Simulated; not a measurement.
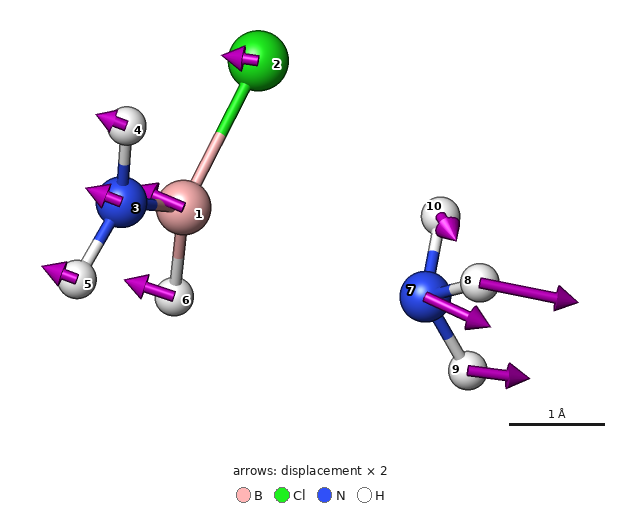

This is a relaxation of BN2H6Cl. The starting structure is drawn; purple arrows show the displacements, magnified 2 times. The two geometries are superimposed by the best rigid fit.

Style: ball-and-stick. Shown from a free direction.

The run was meant to prepare an end point of a later path (reaction) calculation, from a guessed geometry; whether the relaxed structure still is that end point isn't judged here.

The calculation used RKS revPBE/def2-SVP. Set-up: no spin polarisation; force threshold 0.03 eV/Å; at most 50 steps.

Q: Describe the change and its energy.

A: After 8 accepted moves (11 points after the start) the energy has fallen by 1.30 kcal/mol. The largest force component goes from 0.45 to 0.013 eV/Å. The line search rejected the trial steps at points 2, 7, 10 of the run, counted from 0. H8 moves most after the best rigid fit: 0.54 Å. By element the largest moves are H 0.54 Å, N 0.40 Å, B 0.30 Å, Cl 0.20 Å. Near-neighbour distances that change, for instance: B1–Cl2 1.845 → 1.799 Å, N7–H10 1.043 → 1.031 Å, B1–N3 1.402 → 1.398 Å.

Limits of the set-up: the start holds two separate molecules, 2.6 Å apart at their closest, whose relative position is a soft coordinate and is computed without a dispersion correction.

Time and hardware: the revPBE/def2-SVP relaxation behind this (10 atoms in its input) took 20 s on 2 threads of Arm Neoverse V1, with a peak memory of 0.12 GiB. The command was `dft run input.yaml --threads 2 --pin off --max-ram 3072MiB --backend cpu --events-out ev --progress --plain --runs-dir out`. The host was shared with other jobs. The program was a development build.
